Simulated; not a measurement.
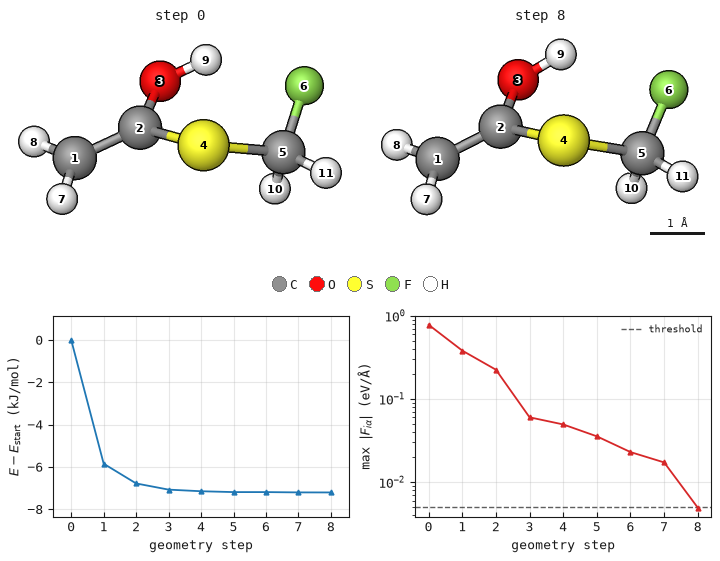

First and last geometry of a relaxation of C3H5FOS, with the history of the run. A ball-and-stick model, seen from a free direction.

The start comes from PBE-D4/def2-SVP.

Computed with RKS PBE0-D4/def2-TZVP. (force threshold 0.005 eV/Å; at most 150 steps)

### Read the history and describe the run.

It converged. Over 8 geometry steps the energy falls by 7.21 kJ/mol. Largest force component: 0.78 eV/Å at the start, 0.0049 eV/Å at the end. H9 moves most after the best rigid fit: 0.14 Å. Largest moves by element: H 0.14 Å, F 0.11 Å, S 0.09 Å, C 0.05 Å, O 0.05 Å. Some distances before and after: C2–S4 1.795 → 1.765 Å, S4–C5 1.812 → 1.787 Å, C1–C2 1.350 → 1.329 Å, C5–H10 1.110 → 1.091 Å. Cost: 26 s on 4 threads of Intel Xeon Platinum 8488C, on a shared host.
